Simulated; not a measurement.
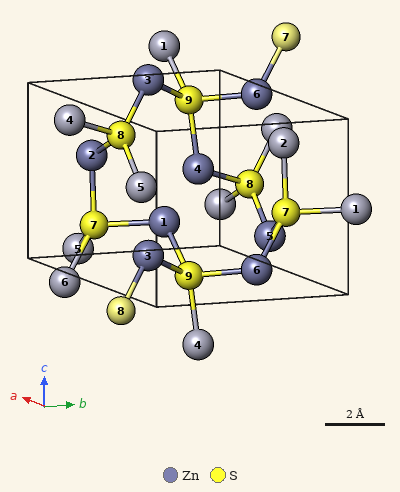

**Figure 1.** The structure (ball-and-stick view of the cell of the calculation, seen at an oblique angle; neighbours outside the cell are drawn fainter; atoms are numbered from 1 in the order of the input).

**Run report: Zn2S, single-point calculation**

- system: Zn2S (9 atoms in the cell)
- method: DFT, PBE, plane waves, PAW

The structure was made by swapping elements on the sites of another compound; it need not be a known phase.

The input
```yaml
crystal:
  lattice:
    - [6.6469967633, 0.0, 0.0]
    - [-3.3234983816, 5.7564680558, 0.0]
    - [0.0, 0.0, 6.327363631]
  atoms:
    - { symbol: ZNx, position: [0.4436372734, 0.3377878104, 0.3386040659] }
    - { symbol: Zn, position: [0.6622121896, 0.105849463, 0.6719373993] }
    - { symbol: Zn, position: [0.894150537, 0.5563627266, 0.0052707326] }
    - { symbol: Zn, position: [0.3377878104, 0.4436372734, 0.6613959341] }
    - { symbol: Zn, position: [0.105849463, 0.6622121896, 0.3280626007] }
    - { symbol: Zn, position: [0.5563627266, 0.894150537, 0.9947292674] }
    - { symbol: S, position: [0.4850896918, 0.0, 0.3333333333] }
    - { symbol: S, position: [0.0, 0.4850896918, 0.6666666667] }
    - { symbol: S, position: [0.5149103082, 0.5149103082, 0.0] }
basis:
  ecutwfc: 420
kpoints:
  mp_grid: { grid: [6, 6, 4] }
hamiltonian:
  xc: pbe
scf:
  occupations: { method: gaussian, width: 0.02 }
  max_iter: 75
output:
  forces: true
  eigenvalues: true
  stress: true
```

Launch command:
```bash
dft run input.yaml --threads 1 --pin off --max-ram 2560MiB --backend cpu --events-out ev --progress --plain --runs-dir out
```

What the program printed
```
Error: YAML parse error: error: line 7 column 17: `ZNx` is not an element symbol (H … Og, case-exact)
 --> <input>:7:17
  |
5 |     - [0.0, 0.0, 6.327363631]
6 |   atoms:
7 |     - { symbol: ZNx, position: [0.4436372734, 0.3377878104, 0.3386040659] }
  |                 ^ `ZNx` is not an element symbol (H … Og, case-exact)
8 |     - { symbol: Zn, position: [0.6622121896, 0.105849463, 0.6719373993] }
9 |     - { symbol: Zn, position: [0.894150537, 0.5563627266, 0.0052707326] }
  |
```

What the run reported

```json
{"quantity": "outcome", "value": "refused by the program"}
{"quantity": "space group (tolerance 0.01 Å)", "value": "P3₁21 (152)"}
{"quantity": "hardware", "value": "1 thread of Arm Neoverse V2, 24 GiB of memory available, shared host"}
```

Diagnosis

The input was spoiled on purpose: an unknown element (`crystal.atoms[0].symbol`). The program refused the input: “YAML parse error: error: line 7 column 17: `ZNx` is not an element symbol (H … Og, case-exact) --> <input>:7:17 | 5 | - [0.0, 0.0, 6.327363631] 6 | atoms: 7 | - { symbol: ZNx, position: [0.4436372734, 0.3377878104, 0.3386040659] } | ^ `ZNx` is not an element symbol (H … Og, case-exact) 8 | - { symbol: Zn, position: …”

Time and hardware: the run behind this (9 atoms in its input) lasted 0.02 s of wall time on one thread of Arm Neoverse V2. The machine was shared with other jobs. The program was a development build.
